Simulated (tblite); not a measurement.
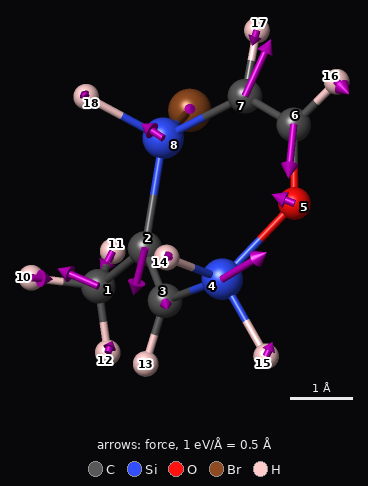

Starting geometry of C5H9BrOSi2 with the computed forces as purple arrows. A ball-and-stick model, seen from a free direction.

The calculation used tblite 0.8.0, GFN2-xTB geometry optimisation, gas phase. 

### What follows when this structure is relaxed?

It isn't relaxed: the largest force vector, on Si atoms, is 2.05 eV/Å. The final displacements have little in common with the starting forces (cosine between the two patterns 0.12). The energy falls by 65.8 kJ/mol in 130 geometry steps. The largest move after the best rigid fit is that of the Br atom, 1.29 Å. Largest moves by element: Br 1.29 Å, H 0.89 Å, Si 0.43 Å, C 0.29 Å, O 0.18 Å. Among the contacts that change: Si–Si 3.618 → 3.311 Å, O–Si 1.708 → 1.636 Å, C–Si 1.823 → 1.889 Å, C–Si 1.805 → 1.866 Å. Among the angles between lasting bonds that change: C–C–Si 130.8° → 118.7°, C–C–Si 135.3° → 125.5°, O–Si–H 107.6° → 99.0°. Among other motions, torsion angles change about C–Si by about 35°, C–Si by about 30°, C–C by about 30°.

The GFN2-xTB geometry optimisation behind this (18 atoms in its input) took 1.5 s (wall time) on one thread of Arm Neoverse V1, with a peak memory of 0.18 GiB. The host was shared, so the time is rough.
